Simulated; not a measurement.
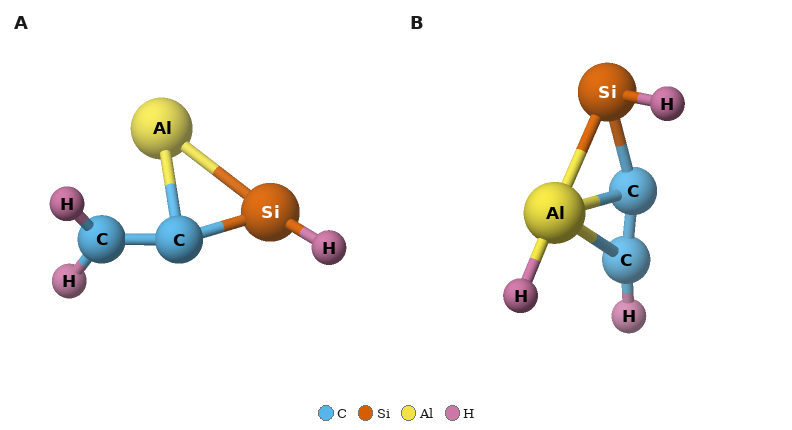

2 stationary structures of one formula. Geometries: PBE0-D4/def2-TZVP. Electronic energies: RHF-CCSD(T) (frozen core)/def2-TZVPP, without zero-point energy. No frequency run is at hand to confirm each as a minimum. Each is one conformer, not always the lowest.

Question: Which is lowest in energy, and by how much?

Answer: A is lowest (C1); B lies 8.2 kcal/mol above it (C1).

Timing: of two timed runs behind this (CCSD(T)/def2-TZVPP; inputs of 7 atoms), the shorter needed 33 s of wall time and the longer 34 s, on 2 threads of Arm Neoverse V1. The hosts were shared, and the program was a development build.
